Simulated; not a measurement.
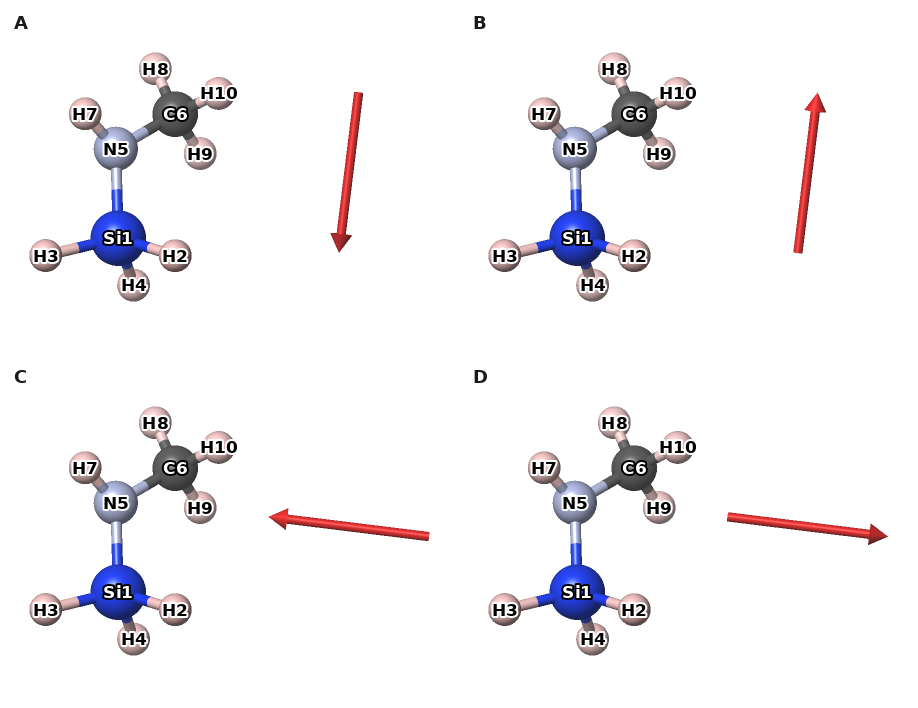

The same molecule four times, each with an arrow. Computed geometry: PBE0-D4/def2-TZVP optimisation. Properties computed with RKS PBE0-D4/def2-TZVP.

### Which arrow points along the dipole moment, from the negative to the positive end?

B. The dipole moment is 1.28 D; it points from the side of H4 to the side of H8 (the outermost atoms at the two ends).

Run time: the PBE0-D4/def2-TZVP vibrational analysis behind this (10 atoms in its input) needed 26 s of wall time on 8 threads of Arm Neoverse V2. The host was shared with other jobs. The program was a development build.
